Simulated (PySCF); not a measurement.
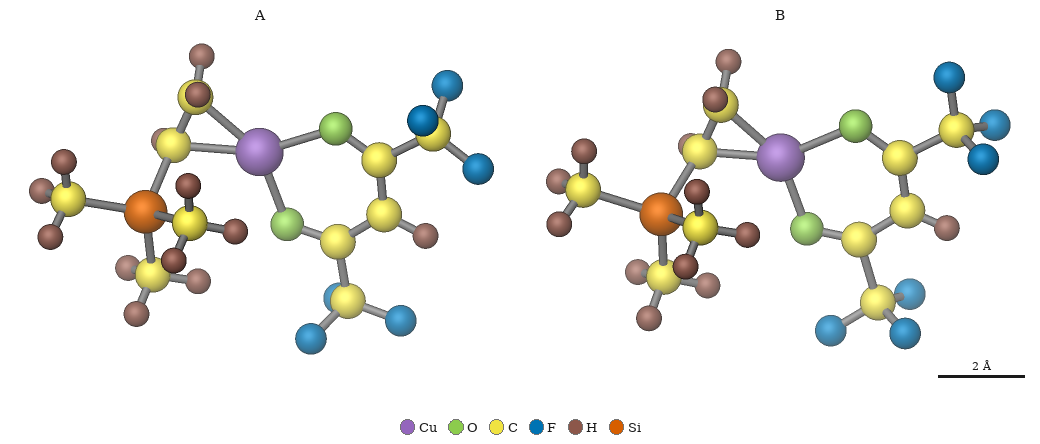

Two geometries of C10H13CuF6O2Si, drawn at one scale. One is the start of a relaxation, the other its converged end. The picture is a ball-and-stick view, seen at a tilt.

All numbers below come from PBE0-D3(BJ)/def2-SVP geometry optimisation, gas phase (PySCF 2.14.0, density-fitted response routines). 

> Which of the two is the end point?

Structure A is the relaxed one. The start comes from GFN2-xTB. Its atoms were then displaced at random by about 0.03 Å. The energy falls by 165.2 kJ/mol in 39 geometry steps. The atom that moves furthest after the best rigid fit is an F atom (1.61 Å). By element the largest moves are F 1.61 Å, H 0.42 Å, C 0.32 Å, O 0.19 Å, Si 0.14 Å, Cu 0.13 Å. Some distances before and after: C–C 1.685 → 1.536 Å, C–Cu 1.892 → 2.016 Å, Cu–O 1.880 → 1.967 Å, C–Cu 1.937 → 2.024 Å. Bond angles that change, for instance: Cu–C–H 116.9° → 103.7°, H–C–H 115.9° → 107.4°, C–C–C 110.0° → 118.4°. Among other motions, torsion angles change about C–C by about 60°, C–C by about 50°.

Timing: a run of the PBE0-D3(BJ)/def2-SVP geometry optimisation behind this (33 atoms in its input) took 38 min of wall time on 2 threads of Intel Xeon 6975P-C, with a peak memory of 4.3 GiB. The host was shared, so the time is rough.
